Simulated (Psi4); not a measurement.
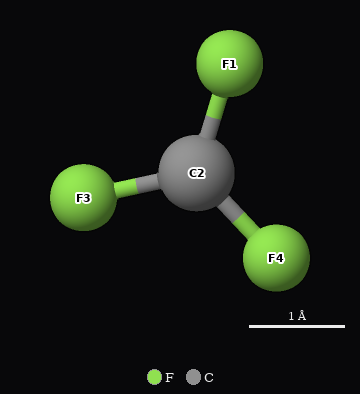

Fig. 1: The input geometry (ball-and-stick view, seen at a tilt; atoms are numbered from 1 in the order of the input).

**Single-point calculation, with input and output: CF$_{3}$ (charge +1)**

The run: single-point calculation of CF$_{3}$, charge +1. Method and program: PBE0/cc-pVTZ, RKS (Psi4 1.11).

The geometry comes from this level: PBE0-D4/def2-TZVP.

## The input (job.py)
```python
import psi4

psi4.set_memory(1600000000)
psi4.set_num_threads(1)
psi4.set_output_file('cf3.out', False)

mol = psi4.geometry("""
1 1
F      0.698600    -0.114600     1.005400
C      0.000000     0.000000     0.000000
F     -0.609500    -0.973400    -0.439400
F     -0.089000     1.088000    -0.566000
symmetry c1
""")

psi4.set_options({
    'basis': 'cc-pVTZ',
    'reference': 'rks',
    'puream': True,
    'scf_type': 'pk',
    'dft_radial_points': 250,
    'dft_spherical_points': 1202,
})

E = psi4.energy("pbe0", molecule=mol)
print('E =', round(E, 9))
for k, v in sorted(psi4.core.scalar_variables().items()):
    print(f'{k:45s} {v:18.10f}')
```

Run on 1 thread of AMD EPYC (Zen 3), 24 GiB of memory available, shared host.

Command:
```bash
python job.py
```

## Log
```
Psi4 1.11 release

   => Loading Basis Set <=

    Name: CC-PVTZ
    Role: ORBITAL
    Keyword: BASIS

         ---------------------------------------------------------
                                   SCF
                              RKS Reference
                        1 Threads,   1525 MiB Core
         ---------------------------------------------------------

  ==> Geometry <==

    Molecular point group: c1
    Full point group: C1

    Geometry (in Angstrom), charge = 1, multiplicity = 1:

       Center              X                  Y                   Z               Mass
    ------------   -----------------  -----------------  -----------------  -----------------
         F            0.698572464171    -0.114600000000     1.005400000000    18.998403162730
         C           -0.000027535829    -0.000000000000     0.000000000000    12.000000000000
         F           -0.609527535829    -0.973400000000    -0.439400000000    18.998403162730
         F           -0.089027535829     1.088000000000    -0.566000000000    18.998403162730

  Running in c1 symmetry.

  Rotational constants: A =      0.39125  B =      0.39120  C =      0.19561 [cm^-1]
  Rotational constants: A =  11729.33360  B =  11727.96025  C =   5864.32344 [MHz]
  Nuclear repulsion =  130.092792016670501

  Charge       = 1
  Multiplicity = 1
  Electrons    = 32
  Nalpha       = 16
  Nbeta        = 16

  ==> Algorithm <==

  SCF Algorithm Type is PK.
  DIIS enabled.
  MOM disabled.
  Fractional occupation disabled.
  Guess Type is SAD.
  Energy threshold   = 1.00e-06
  Density threshold  = 1.00e-06
  Integral threshold = 1.00e-12

  ==> Primary Basis <==

  Basis Set: CC-PVTZ
    Blend: CC-PVTZ
    Number of shells: 40
    Number of basis functions: 120
    Number of Cartesian functions: 140
    Spherical Harmonics?: true
    Max angular momentum: 3

  ==> DFT Potential <==

   => LibXC <=

    Version 7.1.2

   => Composite Functional: PBE0 <=

    PBE0 Hyb-GGA Exchange-Correlation Functional

    Deriv               =              1
    GGA                 =           TRUE
    Meta                =          FALSE

    Exchange Hybrid     =           TRUE
    MP2 Hybrid          =          FALSE

   => Exchange Functionals <=

    0.7500   Perdew, Burke & Ernzerhof

   => Exact (HF) Exchange <=

    0.2500               HF

   => Correlation Functionals <=

    1.0000   Perdew, Burke & Ernzerhof

   => LibXC Density Thresholds  <==

    XC_HYB_GGA_XC_PBEH:  1.00E-15

   => Molecular Quadrature <=

    Radial Scheme          =       TREUTLER
    Pruning Scheme         =           NONE
    Nuclear Scheme         =       TREUTLER

    Blocking Scheme        =         OCTREE
    BS radius alpha        =              1
    Pruning alpha          =              1
    Radial Points          =            250
    Spherical Points       =           1202
    Total Points           =        1143676
    Total Blocks           =           7518
    Max Points             =            256
    Max Functions          =            120
    Weights Tolerance      =       1.00E-15

  ==> Integral Setup <==

  Using in-core PK algorithm.
   Calculation information:
      Number of atoms:                   4
      Number of AO shells:              40
      Number of primitives:            104
      Number of atomic orbitals:       140
      Number of basis functions:       120

      Integral cutoff                 1.00e-12
      Number of threads:                 1

  Performing in-core PK
  Using 52714860 doubles for integral storage.
  We computed 332308 shell quartets total.
  Whereas there are 336610 unique shell quartets.

  ==> DiskJK: Disk-Based J/K Matrices <==

    J tasked:                  Yes
    K tasked:                  Yes
    wK tasked:                  No
    Memory [MiB]:             1029
    Schwarz Cutoff:          1E-12

  Cached 3.6% of DFT collocation blocks in 0.109 [GiB].

  Minimum eigenvalue in the overlap matrix is 4.5701104540E-03.
  Reciprocal condition number of the overlap matrix is 9.8553344871E-04.
    Using symmetric orthogonalization.

  ==> Pre-Iterations <==

  SCF Guess: Superposition of Atomic Densities via on-the-fly atomic UHF (no occupation information).

   -------------------------
    Irrep   Nso     Nmo
   -------------------------
     A        120     120
   -------------------------
    Total     120     120
   -------------------------

  ==> Iterations <==

                        Total Energy        Delta E     RMS |[F,P]|

   @RKS iter SAD:  -337.49083988810031   -3.37491e+02   0.00000e+00
   @RKS iter   1:  -336.99230595396642    4.98534e-01   3.40260e-03 DIIS/ADIIS
   @RKS iter   2:  -336.93639582559859    5.59101e-02   5.11358e-03 DIIS/ADIIS
   @RKS iter   3:  -337.04430811860652   -1.07912e-01   1.87726e-04 DIIS/ADIIS
   @RKS iter   4:  -337.04442834199790   -1.20223e-04   6.97317e-05 DIIS
   @RKS iter   5:  -337.04444812985798   -1.97879e-05   2.93405e-06 DIIS
   @RKS iter   6:  -337.04444817203171   -4.21737e-08   5.48708e-07 DIIS
  Energy and wave function converged.

  ==> Post-Iterations <==

   Electrons on quadrature grid:
      Ntotal   =   32.0000000116 ; deviation = 1.163e-08

    Orbital Energies [Eh]
    ---------------------

    Doubly Occupied:

       1A    -25.205247     2A    -25.205242     3A    -25.205228
       4A    -10.890935     5A     -1.774414     6A     -1.682992
       7A     -1.682988     8A     -1.080005     9A     -1.011446
      10A     -1.011441    11A     -0.972832    12A     -0.854649
      13A     -0.854640    14A     -0.839346    15A     -0.839343
      16A     -0.801798

    Virtual:

      17A     -0.380331    18A     -0.221574    19A     -0.032672
      20A     -0.032652    21A      0.003608    22A      0.021428
      23A      0.067241    24A      0.067250    25A      0.361103
      26A      0.361116    27A      0.387966    28A      0.427946
      29A      0.427952    30A      0.498403    31A      0.498406
      32A      0.544062    33A      0.544096    34A      0.575961
      35A      0.605898    36A      0.664465    37A      0.870972
      38A      0.870977    39A      1.252933    40A      1.299660
      41A      1.299671    42A      1.482472    43A      1.488596
      44A      1.488627    45A      1.592505    46A      1.592548
      47A      1.597335    48A      1.768297    49A      1.795122
      50A      1.952241    51A      2.017425    52A      2.017454
      53A      2.129300    54A      2.129346    55A      2.132357
      56A      2.195192    57A      2.195198    58A      2.556556
      59A      2.556565    60A      2.645806    61A      2.645812
      62A      2.845454    63A      3.075845    64A      3.075862
      65A      3.082953    66A      3.083002    67A      3.083698
      68A      3.119179    69A      3.119221    70A      3.225032
      71A      3.474140    72A      4.427743    73A      4.427779
      74A      4.450412    75A      4.450498    76A      4.497229
      77A      4.581030    78A      4.782007    79A      5.750957
      80A      5.750974    81A      6.424365    82A      6.473570
      83A      6.473572    84A      6.473880    85A      6.473882
      86A      6.474348    87A      6.478266    88A      6.560288
      89A      6.560302    90A      6.677715    91A      6.677757
      92A      6.710518    93A      6.843246    94A      6.843290
      95A      6.878890    96A      6.912632    97A      7.180548
      98A      7.180590    99A      7.262166   100A      7.262174
     101A      7.873613   102A      7.912961   103A      7.971981
     104A      7.972004   105A      8.053089   106A      8.053525
     107A      8.053545   108A      8.382028   109A      8.493453
     110A      8.493456   111A      8.496334   112A      8.653166
     113A      8.653174   114A      8.712117   115A      8.712198
     116A      9.001606   117A      9.690028   118A     11.447618
     119A     11.447813   120A     12.412380

    Final Occupation by Irrep:
              A
    DOCC [    16 ]
    NA   [    16 ]
    NB   [    16 ]

  @RKS Final Energy:  -337.04444817203171

   => Energetics <=

    Nuclear Repulsion Energy =            130.0927920166705007
    One-Electron Energy =                -714.9378493641827390
    Two-Electron Energy =                 275.1850811197115831
    DFT Exchange-Correlation Energy =     -27.3844719442310591
    Empirical Dispersion Energy =           0.0000000000000000
    VV10 Nonlocal Energy =                  0.0000000000000000
    Total Energy =                       -337.0444481720317071

Computation Completed

Properties will be evaluated at   0.000000,   0.000000,   0.000000 [a0]

Properties computed using the SCF density matrix

 Multipole Moments:

 ------------------------------------------------------------------------------------
     Multipole            Electronic (a.u.)      Nuclear  (a.u.)        Total (a.u.)
 ------------------------------------------------------------------------------------

 L = 1.  Multiply by 2.5417464519 to convert [e a0] to [Debye]
 Dipole X            :         -0.0000241           -0.0000164           -0.0000405
 Dipole Y            :          0.0000206            0.0000000            0.0000206
 Dipole Z            :          0.0000056            0.0000000            0.0000056
 Magnitude           :                                                    0.0000458

 ------------------------------------------------------------------------------------

	total time  =         36 seconds =       0.60 minutes
```

## Standard output
```
E = -337.044448172
CURRENT ENERGY                                   -337.0444481720
CURRENT REFERENCE ENERGY                         -337.0444481720
DD SOLVATION ENERGY                                 0.0000000000
DFT FUNCTIONAL TOTAL ENERGY                      -337.0444481720
DFT TOTAL ENERGY                                 -337.0444481720
DFT VV10 ENERGY                                     0.0000000000
DFT XC ENERGY                                     -27.3844719442
GRID ELECTRONS ALPHA                               16.0000000058
GRID ELECTRONS BETA                                16.0000000058
GRID ELECTRONS TOTAL                               32.0000000116
NUCLEAR REPULSION ENERGY                          130.0927920167
ONE-ELECTRON ENERGY                              -714.9378493642
PCM POLARIZATION ENERGY                             0.0000000000
PE ENERGY                                           0.0000000000
SCF ITERATION ENERGY                             -337.0444481720
SCF ITERATIONS                                      6.0000000000
SCF TOTAL ENERGY                                 -337.0444481720
TWO-ELECTRON ENERGY                               275.1850811197
XC GRID RADIAL POINTS                             250.0000000000
XC GRID SPHERICAL POINTS                         1202.0000000000
XC GRID TOTAL POINTS                          1143676.0000000000
```

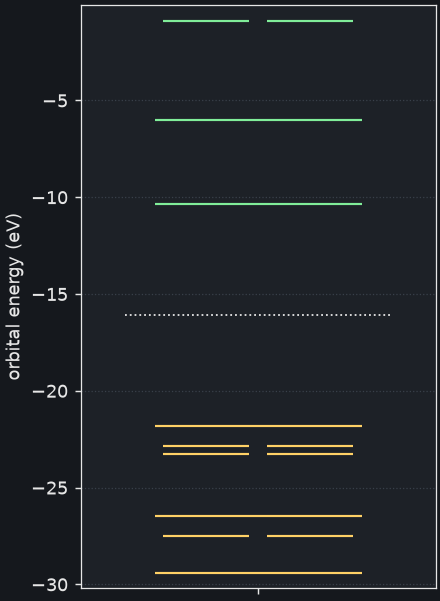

Fig. 2: Orbital energies near the frontier; the dotted line parts filled from empty levels, and levels within 0.02 eV of each other stand side by side. Highest filled −21.82 eV, lowest empty −10.35 eV, 11.47 eV apart.

## Key numbers

| quantity | value |
| --- | --- |
| outcome | converged |
| total energy | −337.044448 hartree |
| basis functions | 120 |
| HOMO | −21.82 eV |
| LUMO | −10.35 eV |
| wall time | 37 s |
| peak memory | 0.85 GiB |
